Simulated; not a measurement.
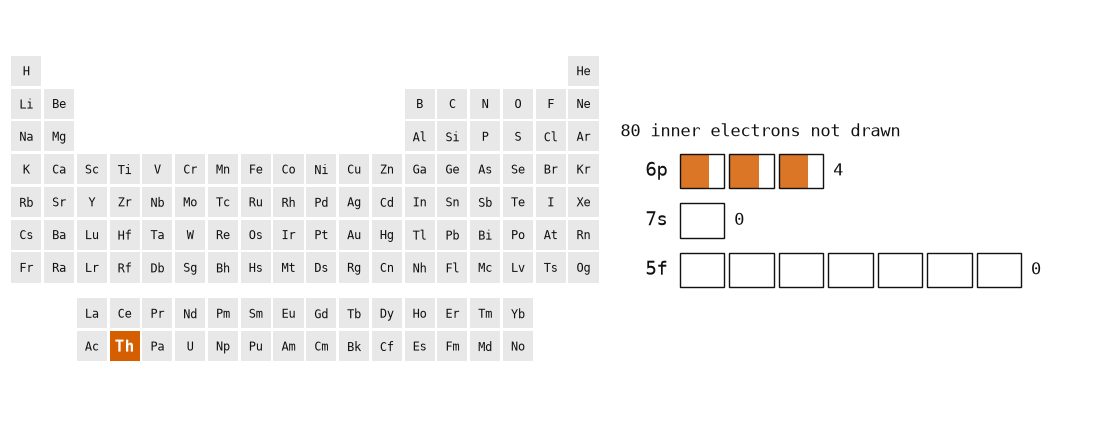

Fig. 1: Left, the place of thorium in the periodic table; right, the outer shells as the input fills them: a box for each of the 2l + 1 orbitals, shaded by the share of the shell that is filled, with the electron count at the right.

## Th⁶⁺: atomic calculation

- system: Th⁶⁺ (Z = 90, 84 electrons) in the configuration [Xe] 4f14 5d10 6s2 6p4 (open shells shared over both j by 2j + 1).
- method: Dirac Kohn-Sham, LDA (Slater exchange, VWN5 correlation), spin-unpolarised, spherical densities, finite nucleus (the in-house radial solver)

## Results in brief

```
                       quantity                      value
                        outcome                  converged
                   total energy        −26501.3134 hartree
                 kinetic energy         32037.4263 hartree
        electron–nucleus energy        −67823.4338 hartree
                 Hartree energy          9728.4063 hartree
    exchange–correlation energy        −443.712189 hartree
radius at density 0.001 e/bohr³                  3.23 bohr
                 SCF iterations                         14
                       hardware  1 CPU thread, shared host
```

## Input
```
Z 90
configuration [Hg] 6p4 7s0 5f0
relativity Dirac
functional lda,vwn5
spin unpolarised
j_filling average
nucleus finite rms 5.7848 fm
c 137.035999084
```

Energies in input and log are in hartree, lengths in bohr (the nuclear radius in fm).

## Log
```
1s1/2   1   2.0000       -4029.45435396
2s1/2   1   2.0000        -748.43054954
2p1/2   1   2.0000        -722.14115741
2p3/2   1   4.0000        -596.12616128
3s1/2   1   2.0000        -189.28136251
3p1/2   1   2.0000        -177.15203496
3p3/2   1   4.0000        -148.29599838
3d3/2   1   4.0000        -128.59421121
3d5/2   1   6.0000        -122.66624723
4s1/2   1   2.0000         -49.28044424
4p1/2   1   2.0000         -43.82524806
4p3/2   1   4.0000         -36.37695392
4d3/2   1   4.0000         -27.54949505
4d5/2   1   6.0000         -26.17080390
4f5/2   1   6.0000         -14.57976821
4f7/2   1   8.0000         -14.22806960
5s1/2   1   2.0000         -12.64989401
5p1/2   1   2.0000         -10.55964456
5p3/2   1   4.0000          -8.83436755
5d3/2   1   4.0000          -5.75290004
5d5/2   1   6.0000          -5.49680328
6s1/2   1   2.0000          -3.84495582
6p1/2   1   1.3333          -3.19475086
6p3/2   1   2.6667          -2.84200349
7s1/2   1   0.0000          -1.72961199
5f5/2   1   0.0000          -2.32320600
5f7/2   1   0.0000          -2.29193931
Etot -26501.313434284177
Ekin 32037.426271136905
Encl -67823.4337827666
Eh 9728.406266102138
Exc -443.7121887566217
err 5.742912807991193e-09
it 14
```

## Orbitals

| orbital | occupation | energy (eV) | ⟨r⟩ (bohr) | outer maximum (bohr) |
| --- | --- | --- | --- | --- |
| 1s | 2 | −109647.0 | 0.01412 | 0.00846 |
| 2s | 2 | −20365.8 | 0.05851 | 0.0502 |
| 2p1/2 | 2 | −19650.5 | 0.04747 | 0.0360 |
| 2p3/2 | 4 | −16221.4 | 0.05742 | 0.0447 |
| 3s | 2 | −5150.6 | 0.1522 | 0.142 |
| 3p1/2 | 2 | −4820.6 | 0.1431 | 0.131 |
| 3p3/2 | 4 | −4035.3 | 0.1610 | 0.149 |
| 3d3/2 | 4 | −3499.2 | 0.1390 | 0.114 |
| 3d5/2 | 6 | −3337.9 | 0.1444 | 0.119 |
| 4s | 2 | −1341.0 | 0.3318 | 0.316 |
| 4p1/2 | 2 | −1192.5 | 0.3304 | 0.312 |
| 4p3/2 | 4 | −989.867 | 0.3666 | 0.346 |
| 4d3/2 | 4 | −749.660 | 0.3644 | 0.334 |
| 4d5/2 | 6 | −712.144 | 0.3754 | 0.344 |
| 4f5/2 | 6 | −396.736 | 0.3675 | 0.294 |
| 4f7/2 | 8 | −387.165 | 0.3730 | 0.298 |
| 5s | 2 | −344.221 | 0.6972 | 0.660 |
| 5p1/2 | 2 | −287.343 | 0.7271 | 0.681 |
| 5p3/2 | 4 | −240.395 | 0.8059 | 0.753 |
| 5d3/2 | 4 | −156.544 | 0.9077 | 0.820 |
| 5d5/2 | 6 | −149.576 | 0.9352 | 0.844 |
| 6s | 2 | −104.627 | 1.480 | 1.39 |
| 6p1/2 | 1.333 | −86.934 | 1.612 | 1.50 |
| 6p3/2 | 2.667 | −77.335 | 1.772 | 1.66 |
| 5f5/2 | 0 | −63.218 | 1.340 | 1.10 |
| 5f7/2 | 0 | −62.367 | 1.360 | 1.12 |
| 7s | 0 | −47.065 | 2.815 | 2.76 |

## Slater integrals of the outer shells (hartree)

```
       integral   value
F0(6p3/2,6p3/2)  0.5065
F2(6p3/2,6p3/2)  0.2801
F0(6p3/2,6p1/2)  0.5291
F2(6p3/2,6p1/2)  0.2884
G0(6p3/2,6p1/2)  0.4995
G2(6p3/2,6p1/2)  0.2788
F0(6p3/2,6s1/2)  0.5471
G1(6p3/2,6s1/2)  0.3353
F0(6p3/2,5d5/2)  0.6093
F2(6p3/2,5d5/2)  0.2146
G1(6p3/2,5d5/2)  0.0647
G3(6p3/2,5d5/2)  0.0630
F0(6p3/2,5f5/2)  0.5618
F2(6p3/2,5f5/2)  0.2622
```

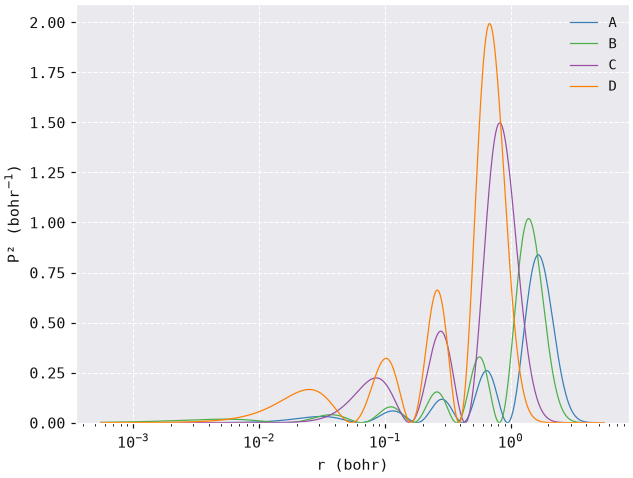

Fig. 2: The radial probability densities P² (large components) of 6p3/2, 6s, 5d3/2 and 5p1/2. A is 6p3/2; B is 6s; C is 5d3/2; D is 5p1/2. 5p1/2: outer maximum at 0.681 bohr, ⟨r⟩ = 0.727 bohr, 3 nodes, eigenvalue −287.3 eV; 5d3/2: outer maximum at 0.820 bohr, ⟨r⟩ = 0.908 bohr, 2 nodes, eigenvalue −156.5 eV; 6s: outer maximum at 1.39 bohr, ⟨r⟩ = 1.48 bohr, 5 nodes, eigenvalue −104.6 eV; 6p3/2: outer maximum at 1.66 bohr, ⟨r⟩ = 1.77 bohr, 4 nodes, eigenvalue −77.3 eV.

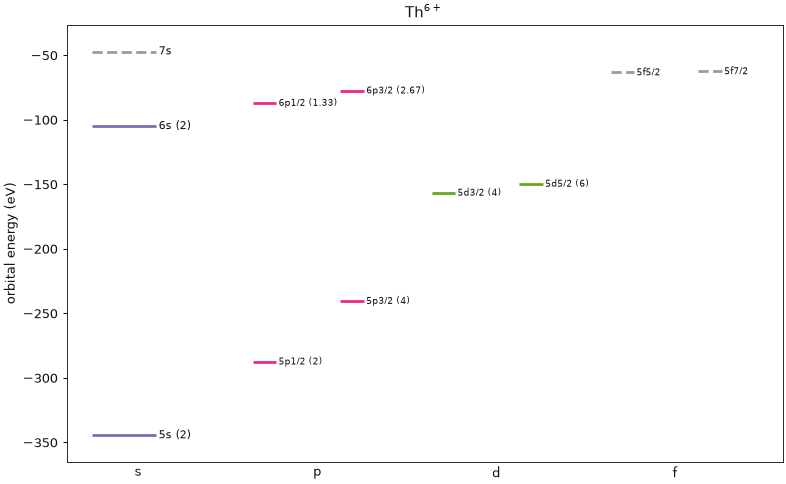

Fig. 3: The outer levels are drawn by angular momentum (occupations in brackets, the lower j at the left of each column, empty levels dashed). The highest occupied level is 6p3/2 at −77.3 eV. The highest 7 occupied levels, from the top down, are 6p3/2 (−77.3 eV), 6p1/2 (−86.9 eV), 6s (−104.6 eV), 5d5/2 (−149.6 eV), 5d3/2 (−156.5 eV), 5p3/2 (−240.4 eV), 5p1/2 (−287.3 eV). The lowest empty level drawn is 5f5/2 at −63.2 eV. Spin-orbit splittings: 5f 0.851 eV, 6p 9.60 eV, 5d 6.97 eV, 5p 46.9 eV.

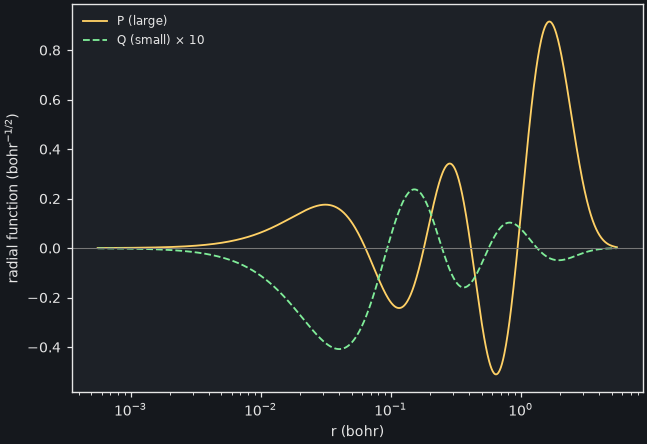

Fig. 4: The large and small radial components of the 6p3/2 spinor. The spinor has κ = −2: the large component has l = 1 and 4 radial nodes (r = 0.0640, 0.180, 0.415 and 0.946 bohr), the small one has l = 2. The small component carries 0.021 % of the norm; ⟨r⟩ = 1.77 bohr and the eigenvalue is −77.3 eV.

The run behind this needed 0.23 s (wall time) on one thread (processor not recorded).
